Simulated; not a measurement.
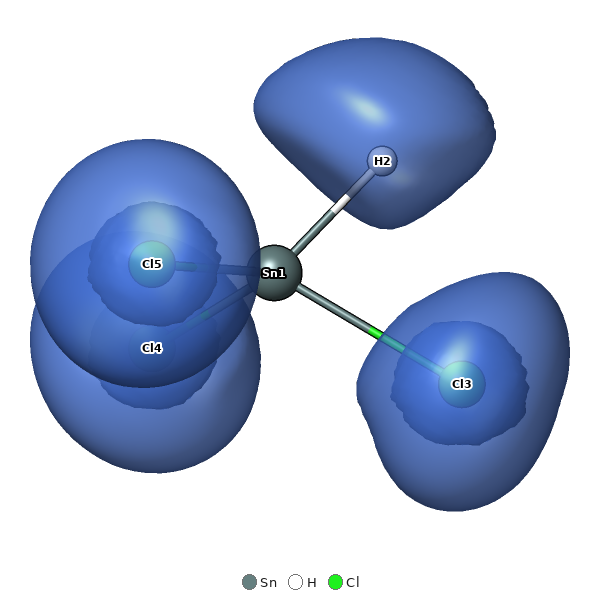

Figure 1: Cl$_{3}$HSn. Isosurface of the electron localisation function at 0.75 (blue), seen from one side. Core shells and regions of very low density are left out.

Core potentials replace the inner electrons of Sn; not at a stationary point (largest force 1.7 eV/Å).

Theory: RHF/def2-SVP.

```json
{"atom": "Sn", "x (Å)": "0.0630", "y (Å)": "0.0000", "z (Å)": "0.2342"}
{"atom": "H", "x (Å)": "0.4285", "y (Å)": "0.0000", "z (Å)": "1.8985"}
{"atom": "Cl", "x (Å)": "2.4343", "y (Å)": "0.0000", "z (Å)": "0.2031"}
{"atom": "Cl", "x (Å)": "-0.8822", "y (Å)": "1.8650", "z (Å)": "-0.7568"}
{"atom": "Cl", "x (Å)": "-0.8822", "y (Å)": "-1.8650", "z (Å)": "-0.7568"}
```

### Describe the localisation domains.

The surface consists of one region around a hydrogen nucleus and three regions wrapped around Cl (the valence shell of each).

Values along some short contacts:
Sn–Cl (2.31 Å): the ELF peaks at about 0.85 in the valence shell of Cl, 0.8 Å from its nucleus, and drops to about 0.15 between the two atoms. Sn–H (1.70 Å): the ELF climbs to about 1 towards the hydrogen.

Run time: the run behind this (5 atoms in its input) took 15 s (wall time) on one thread of Arm Neoverse V1, with a peak memory of 0.18 GiB. Launch command: `dft run input.yaml --threads 1 --pin off --max-ram 2048MiB --backend cpu --events-out ev --progress --plain --runs-dir out`. The host was shared, and the program was a development build.
